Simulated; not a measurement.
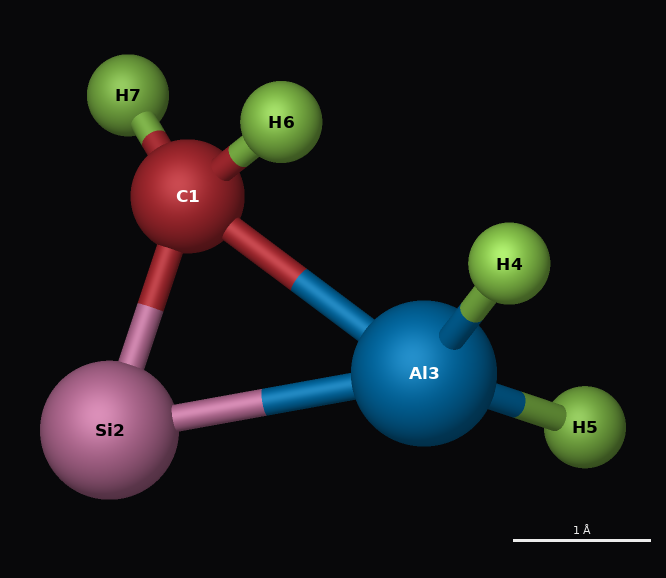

Orthographic view with a scale bar. Charge −1, singlet. The geometry was computed by an optimisation with PBE0-D4/def2-TZVPD. No frequency run is at hand to confirm it as a minimum.

Give an XYZ file in the frame of the picture: x to the right, y up, z towards the viewer, origin at the mean of the atomic positions.

```xyz
7
CH4AlSi
C   -0.95   0.56  -0.26
Si  -1.52  -1.15  -0.21
Al   0.78  -0.74   0.26
H    1.40   0.07   1.53
H    1.95  -1.13  -0.80
H   -0.27   1.10   0.42
H   -1.39   1.30  -0.94
```

Timing: the PBE0-D4/def2-TZVPD run behind this (7 atoms in its input) took 29 s of wall time on 2 threads of Arm Neoverse V1. The host was shared, so the time is rough. The program was a development build.
